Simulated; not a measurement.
BBrH2···HF

Input file:

```
crystal:
  periodic: [false, false, false]
  atoms:
    - { symbol: B, position_ang: [0.021463, -0.462126, -0.370825] }
    - { symbol: F, position_ang: [0.002719, 0.217377, 2.05059] }
    - { symbol: H, position_ang: [1.079959, 0.058763, -0.564488] }
    - { symbol: H, position_ang: [-1.06581, -0.002655, -0.560839] }
    - { symbol: Br, position_ang: [0.077727, -2.407686, 0.112936] }
    - { symbol: H, position_ang: [0.028641, -0.686873, 2.254925] }
basis:
  gaussian: { orbitals: def2-SVP }
hamiltonian:
  xc: b3lyp
  dispersion: d4
relax:
  f_tol: 0.03
  max_steps: 50
output:
  orbitals: {}
```

Run with:

```sh
dft run input.yaml --threads 1 --pin off --max-ram 2048MiB --backend cpu --events-out ev --progress --plain --runs-dir out
```

The fields are those of the run's last geometry, not of the input's.

Theory: RKS B3LYP-D4/def2-SVP.

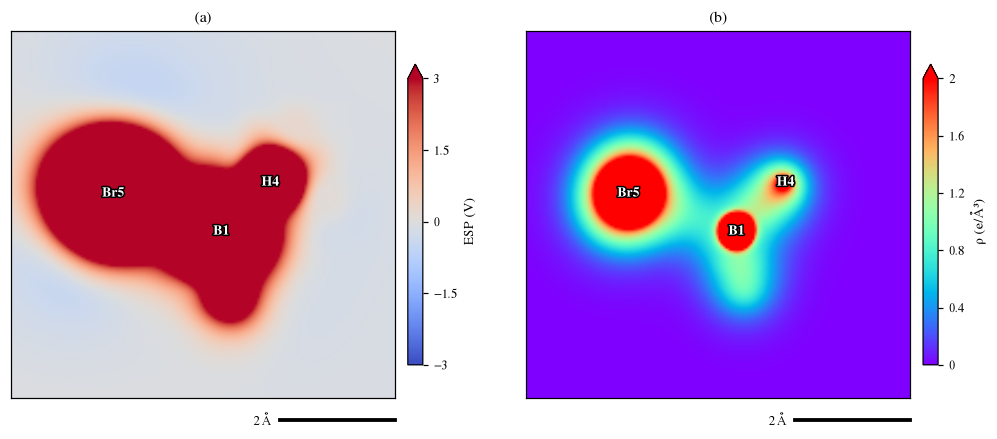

Figure 1. (a) molecular electrostatic potential; (b) electron density on the plane of atoms H4, B1 and Br5.

Q: Interpret the plot.

A: Atoms in the plane: B, H and Br. B–Br (1.98 Å): ρ at the midpoint is about 0.99 e/Å³, with its minimum of 0.79 e/Å³ about 0.6 Å from B. B–H (1.20 Å): ρ is about 1.3 e/Å³ halfway. Outside the dense part of the complex the potential is most negative (−0.5 V) near Br5.

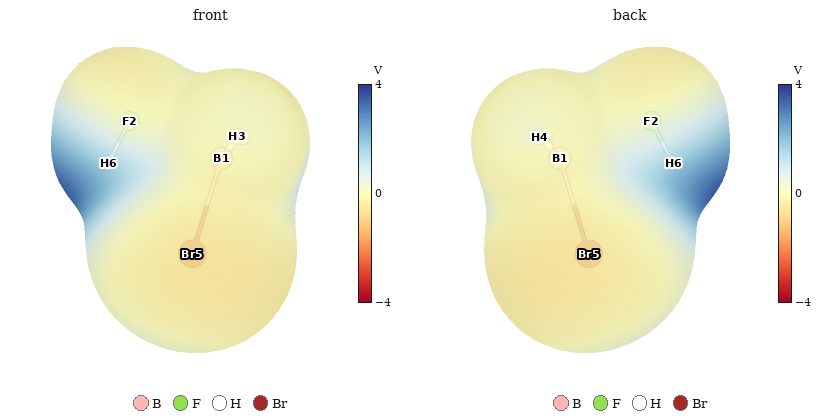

Figure 2. The molecular electrostatic potential painted on the density surface at 0.002 e/bohr³, seen from the front and from behind; the colour scale runs from red (negative) to blue (positive).

Q: Describe the electrostatic potential map.

A: The most negative region (about −0.5 V) lies over Br5, the most positive (about +3.3 V) over H6.

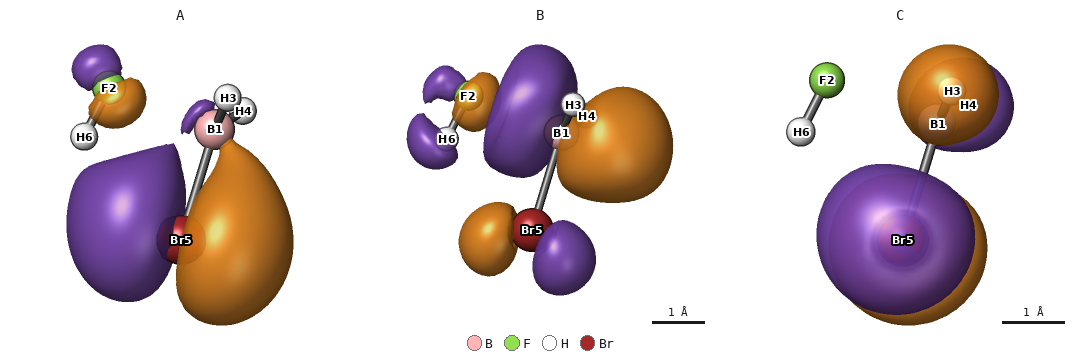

Figure 3. Three frontier orbitals at ±0.1 Å⁻³ᐟ² (orange and purple are the two phases), in no order.

Q: Which picture is the HOMO−1, the HOMO and the LUMO?

A: A is the HOMO−1 (−8.51 eV). It lies mainly on Br5 (about 85 %); largely a lone pair of Br5. C is the HOMO (−7.64 eV). By Hirshfeld shares it lies mainly on Br5 (about 80 %) and B1 (about 10 %); largely a lone pair of Br5. B is the LUMO (−0.54 eV). Its weight (Hirshfeld) is mainly on B1 (about 55 %), Br5 (about 15 %), F2 (about 10 %), H3 (about 5 %) and H4 (about 5 %).

Q: What is the HOMO–LUMO gap?

A: 7.10 eV between the orbital energies.

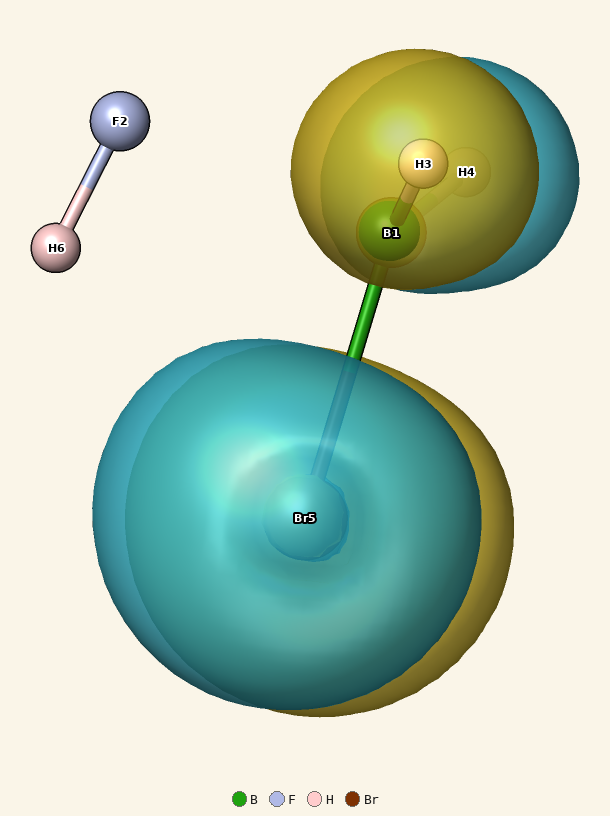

Figure 4. The HOMO at ±0.1 Å⁻³ᐟ² (yellow and cyan are the two phases), seen across its widest extent.

Q: Where does this orbital lie, and at what energy?

A: By Hirshfeld shares it lies mainly on Br5 (about 80 %) and B1 (about 10 %); largely a lone pair of Br5. Its energy is −7.64 eV.

The B3LYP-D4/def2-SVP relaxation behind this (6 atoms in its input) took 8.4 s on one thread of AMD EPYC 9R45 (Zen 5), with a peak memory of 0.17 GiB. The host was shared, and the program was a development build.
